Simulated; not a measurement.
# 2H-TaS₂ monolayer from above and from the side

2H-TaS₂ monolayer; a = 3.335 Å in the plane. The picture shows the structure after relaxing cell and atoms with r²SCAN with D4 dispersion.

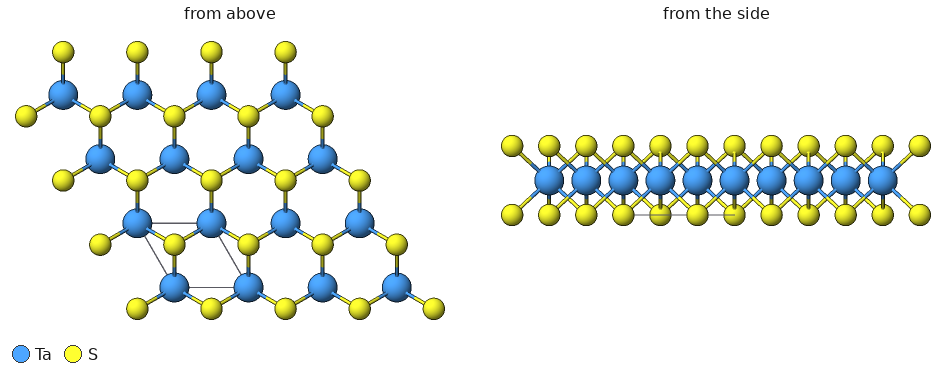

From bottom to top the planes hold S, Ta, S, and the layer measures 3.10 Å from the lowest to the highest nuclei. Each Ta has six S neighbours, 2.47 Å away, at the corners of a trigonal prism. Seen from above, the lower neighbours of Ta hide right under the upper ones, as in any trigonal prism that stands upright.

Cost of the run (cell relaxation, r2SCAN-D4, spin-polarised, TaS2, 3 atoms, k-mesh 12×12×1, cutoff 500 eV): 56 s of wall time on 4 threads of Intel Xeon Platinum 8559C (Emerald Rapids), shared host.
